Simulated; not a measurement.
# Bands of In₂S₂ 3 layers along high-symmetry lines

In₂S₂ 3 layers, with a = 3.879 Å in the plane. These bands were calculated with the PBE functional (a plane-wave cutoff of 420 eV and 12 × 12 × 1 k-points). Zero is the top of the valence band.

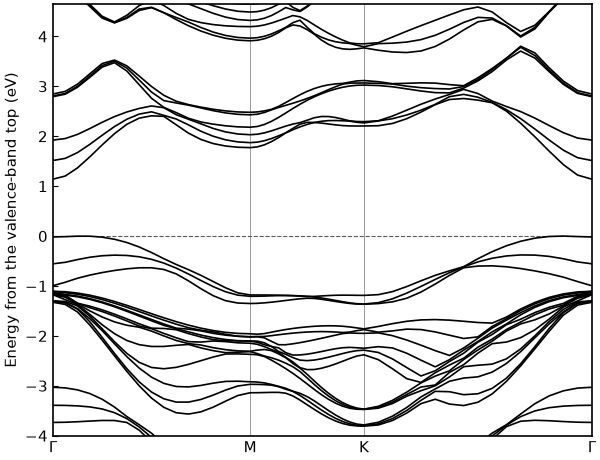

**Where on the path is the highest filled state?** Between Γ and K (about 12 % of the way from Γ). Another maximum, between Γ and M (about 13 % of the way from Γ), lies only 2 meV lower.

**Where is the bottom of the conduction band?** At Γ.

**Is the gap on this path direct, and how large is it?** Indirect, 1.14 eV; the smallest vertical gap is 1.16 eV.

Gaps from PBE tend to fall short of measured ones, often by a third or more. Spin–orbit coupling is left out.

Measured cost: 85 s on 4 threads of Intel Xeon at 2.50GHz (Skylake/Cascade Lake), shared host (SCF, bands and DOS, PBE-D3(BJ), InS, 12 atoms, k-mesh 12×12×1, cutoff 420 eV).
